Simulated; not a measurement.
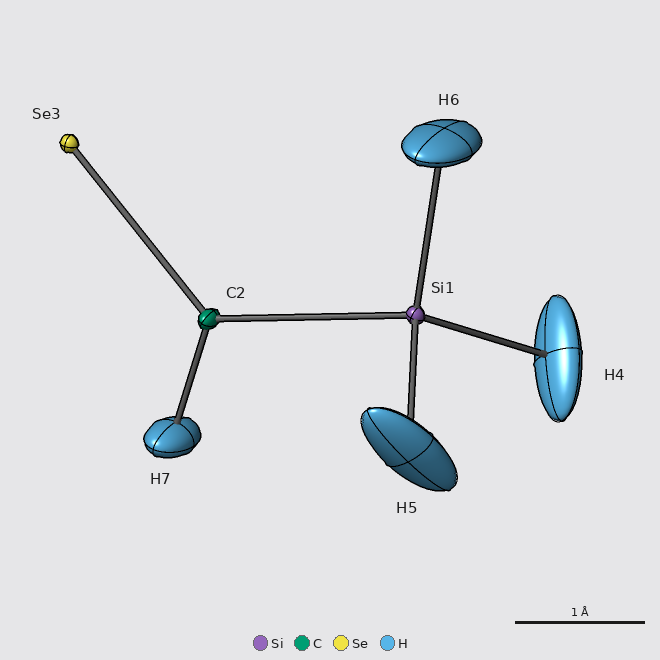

Displacement ellipsoids at the 50 % level, from the internal vibrations of the free molecule (harmonic, no overall translation or rotation; no half-axis is drawn under 0.075 Å). Vibrations computed with RKS PBE0-D4/def2-TZVP. Temperature: 100 K.

Which atom has the largest mean-square displacement?

Answer. H4, H5, with U_eq = 0.0496 Å².

Does H5 move more along its bond or across it?

Answer. Across it: the root-mean-square amplitude is 0.089 Å along the bond and up to 0.344 Å across, since bending and torsion are softer than stretching.

List U_eq and the three principal root-mean-square amplitudes for each kind of atom.

```tsv
atom	U_eq (Å²)	rms amplitudes (Å)
Si1	0.00070	0.012, 0.013, 0.042
C2	0.0035	0.035, 0.054, 0.079
Se3	0.00015	0.005, 0.010, 0.018
H4, H5	0.0495	0.089, 0.152, 0.343
H6	0.0379	0.086, 0.175, 0.275
H7	0.0213	0.088, 0.124, 0.202
```

The PBE0-D4/def2-TZVP vibrational analysis behind this (7 atoms in its input) took 2.1 min of wall time on 2 threads of Intel Xeon at 2.7 GHz. The command was `dft run in.yaml --threads 2 --pin off --events-out ev --progress --plain --max-ram 4352MiB`. The host was shared, and the program was a development build.
